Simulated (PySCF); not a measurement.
**C$_{4}$H$_{9}$AlO: density, localisation and related maps**

The calculation's input:

```
{"job": {"kind": "uv", "xc": "PBE0", "basis": "def2-SVPD", "nstates": 8, "ntriplets": 3}, "charge": 0, "multiplicity": 1}
C      2.561272    -0.630578    -0.240693
O      1.434010     0.201816    -0.353405
C      0.256869    -0.321768     0.074790
C     -0.923576     0.318863     0.053313
C     -1.033569     1.729101    -0.468669
Al    -2.320307    -0.875320     0.768329
H      3.408873    -0.058276    -0.614065
H      2.744670    -0.912621     0.801754
H      2.446210    -1.540602    -0.839611
H      0.299773    -1.345298     0.461102
H     -0.704813     1.778469    -1.506496
H     -0.402035     2.401385     0.111810
H     -2.065316     2.075981    -0.409236
H     -1.884099    -2.295409     1.229352
H     -3.822375    -0.517754     0.909815
```

Run with:

```sh
OMP_NUM_THREADS=1 python probes_run.py task.json out
```

Geometry: GFN2-xTB.

Theory: PySCF, PBE0/def2-SVPD, SCF density, gas phase.

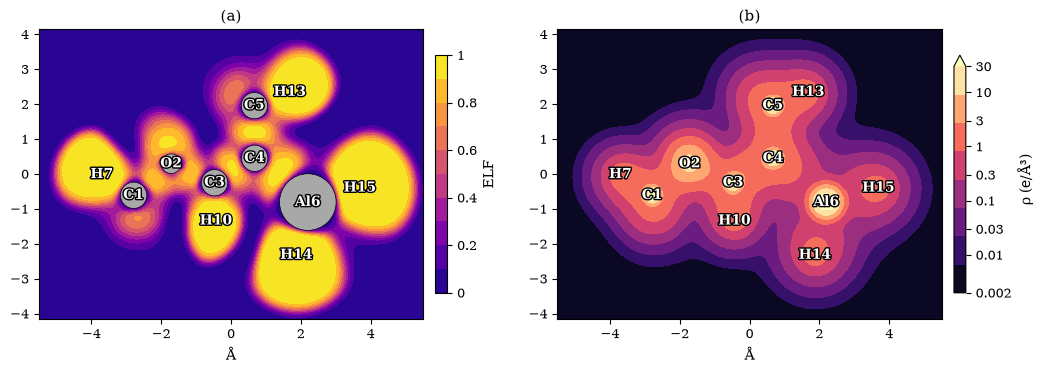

Figure 1. (a) ELF; (b) total electron density on the plane of atoms O2, C1 and H7. Grey discs cover the atomic cores in the ELF map.

**What does the map show?**

- The plane passes through C, O, Al and H nuclei.
- C–C (1.34 Å): ρ at the midpoint is about 2.3 e/Å³; the ELF peaks at about 0.95 between the atoms (a multiple bond).
- C–O (1.36 Å): ρ is about 2.3 e/Å³ halfway, with its minimum of 1.9 e/Å³ about 0.5 Å from C; the ELF peaks at about 0.90 between the atoms, as expected for a polar covalent bond.
- C–Al (1.97 Å): ρ is about 0.7 e/Å³ halfway; the ELF peaks at about 0.95 between the atoms; a shared but strongly polarised pair.
- C–H (1.09 Å): ρ is about 2 e/Å³ halfway; the ELF climbs to about 1 towards the hydrogen, as it does in any bond to H: a covalent bond by its length.
- C–O (1.41 Å): the density is about 2.1 e/Å³ at the midpoint, with its minimum of 1.7 e/Å³ about 0.5 Å from C; the ELF peaks at about 0.90 between the atoms: a polar covalent bond.
- The ELF also peaks beside O2, away from the bonds: lone-pair regions.

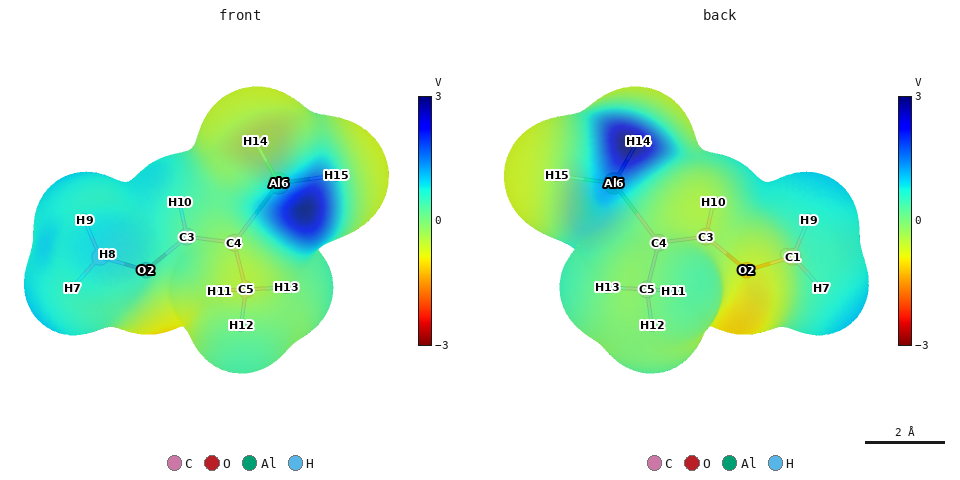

Figure 2. The electrostatic potential painted on the density surface at 0.002 e/bohr³, seen from the front and from behind; red is negative and blue positive.

**Where is the surface potential most negative and most positive?**

The most negative region (about −1.1 V) lies over O2, the most positive (about +2.8 V) over Al6. O2 is a likely acceptor of a hydrogen bond.

The TDDFT PBE0/def2-SVPD run behind this (15 atoms in its input) took 35 s (wall time) on one thread of Arm Neoverse V1, with a peak memory of 0.8 GiB. The host was shared with other jobs, which can slow a run.
